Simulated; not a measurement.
Level of theory: Dirac Kohn-Sham, PBEsol, spin-unpolarised, spherical densities, point nucleus. Computed with the in-house radial solver. The occupation of the 5f shell is varied from Pa⁴⁺ ([Rn] 5f1 (5f5/2: 1)) to Pa³⁺ ([Rn] 5f2 (5f5/2: 2)), with spherical fractional occupations. Wanted, and plotted below: the total energy less the straight line between the end points, and the eigenvalue of 5f5/2 (the dashed line is minus the energy to take the whole electron out).

The curve is convex (below the straight line), with the largest deviation among the points computed, −1.72 eV, at 0.5. The end points differ by 31.2 eV, the energy to take the electron out. The eigenvalue, which is the slope of the energy (Janak's theorem), moves from −38.2 eV at 0 to −24.4 eV at 1; for a straight line it would stay constant, and a parabola would sag by an eighth of this change, scaled to a whole electron, 1.72 eV. Convexity is the mark of the delocalisation error, which puts fractional charges too low; for p, d and f shells the spherical spreading of the fraction adds to it.

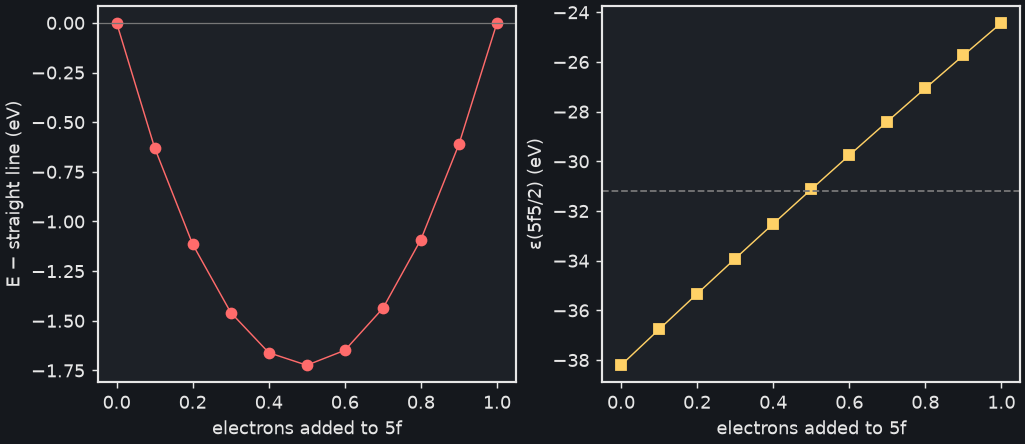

Timing: 11 timed runs behind this took 0.27 to 0.28 s of wall time each (median 0.28 s), on one thread (processor not recorded).
